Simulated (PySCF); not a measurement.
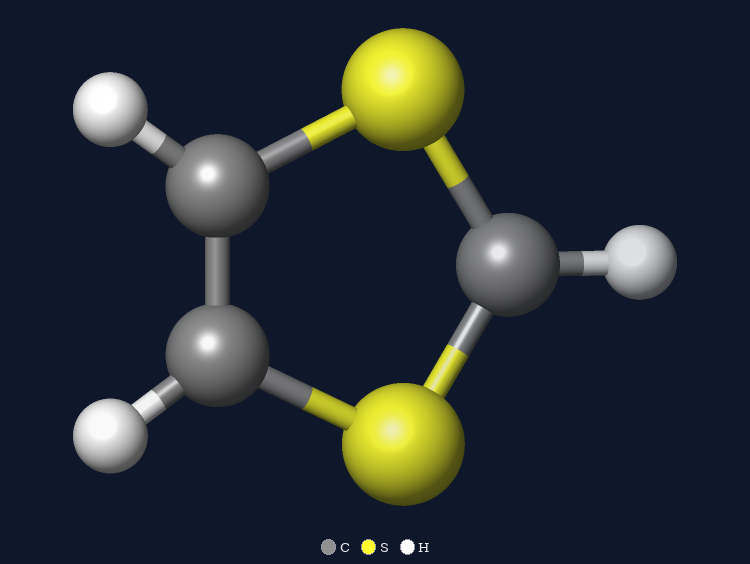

The species has charge +1 and is a spin singlet. The computed structure is the end point of a PBE0-D3(BJ)/def2-SVP optimisation. No frequency run is at hand to confirm it as a minimum.

Give the structural formula.

SMILES: c1cs[cH+]s1

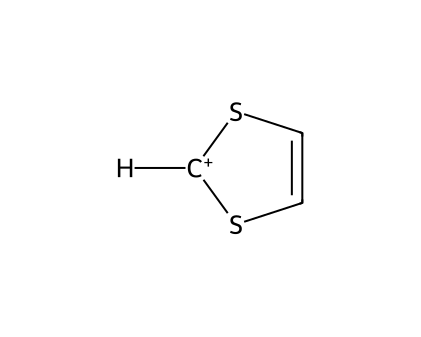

Cost: the PBE0-D3(BJ)/def2-SVP geometry optimisation behind this (8 atoms in its input) needed 14 s on one thread (processor not recorded).
